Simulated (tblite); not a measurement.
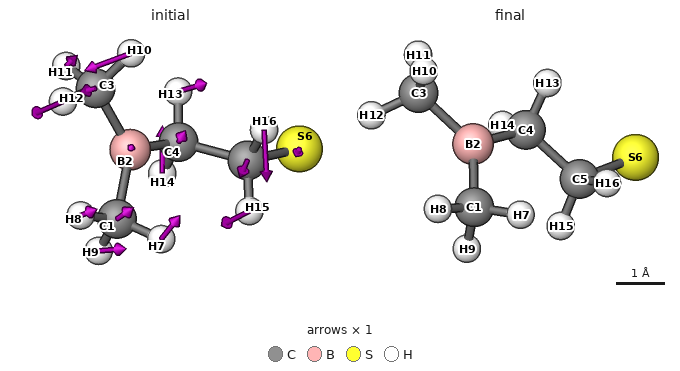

The structure of C4H10BS (multiplicity 2) before (left) and after (right) a relaxation, at one scale. The purple arrows give the displacements, at their true length.

A ball-and-stick model, seen at a tilt.

The calculation used GFN2-xTB geometry optimisation, gas phase (tblite 0.8.0). 

**What changed between the two?**

H12 moves most after the best rigid fit: 1.32 Å. By element the largest moves are H 1.32 Å, C 0.56 Å, S 0.28 Å, B 0.17 Å. Near-neighbour distances that change, for instance: C3–H12 1.121 → 1.089 Å, C1–H8 1.113 → 1.087 Å, C5–S6 1.780 → 1.803 Å, C1–B2 1.596 → 1.575 Å. Bond angles that change, for instance: B2–C4–C5 111.1° → 116.6°, B2–C3–H11 109.2° → 114.5°, H13–C4–H14 109.9° → 104.8°. Among other motions, groups turn about B2–C4 by about 60°, B2–C3 by about 50°. The energy falls by 20.4 kJ/mol in 187 geometry steps. The run took 0.79 s on 1 thread of AMD EPYC 9R45 96-Core Processor, with other jobs on the host.
